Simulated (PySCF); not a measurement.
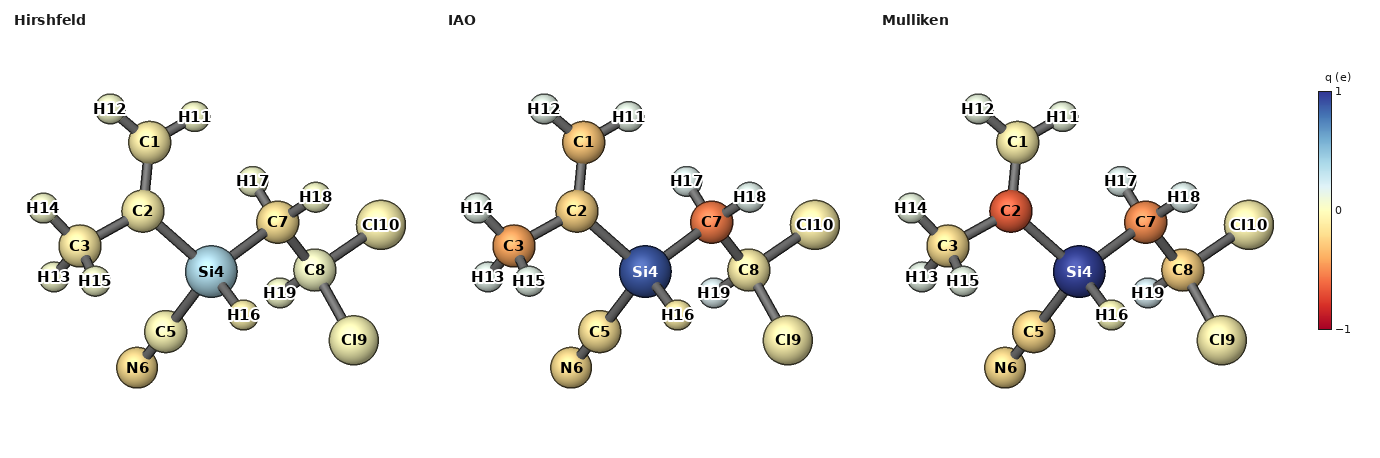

Atomic charges of one calculation by 3 schemes, on one colour scale. Computed geometry: GFN2-xTB optimisation. No frequency run is at hand to confirm it as a minimum. Level of theory: PBE0/pcSseg-1 (PySCF 2.14.0).

On which atom do the schemes disagree most?

Answer. On Si4 (from 0.39 to 0.96 e).

List the charges (e), one line for each set of equivalent atoms.

```
atom  Hirshfeld    IAO  Mulliken
  C1      −0.09  −0.29     −0.08
  C2      −0.08  −0.24     −0.63
  C3      −0.12  −0.42     −0.19
 Si4       0.39   0.88      0.96
  C5      −0.03  −0.16     −0.22
  N6      −0.19  −0.19     −0.20
  C7      −0.17  −0.54     −0.49
  C8       0.04  −0.08     −0.25
 Cl9      −0.02  −0.07     −0.06
Cl10      −0.06  −0.08     −0.06
 H11       0.05   0.14      0.12
 H12       0.05   0.15      0.12
 H13       0.05   0.16      0.15
 H14       0.05   0.15      0.12
 H15       0.05   0.15      0.13
 H16      −0.06  −0.09     −0.01
 H17       0.05   0.17      0.18
 H18       0.05   0.17      0.17
 H19       0.05   0.19      0.22
```

The geometry is semi-empirical. Around Si such bond lengths and angles can be off by a tenth of an ångström or more and by several degrees, and values that hang on the shape move with them.

The PBE0/pcSseg-1 NMR shielding run behind this (19 atoms in its input) needed 1.8 min of wall time on one thread of Arm Neoverse N1, with a peak memory of 1.1 GiB. The host was shared with other jobs.
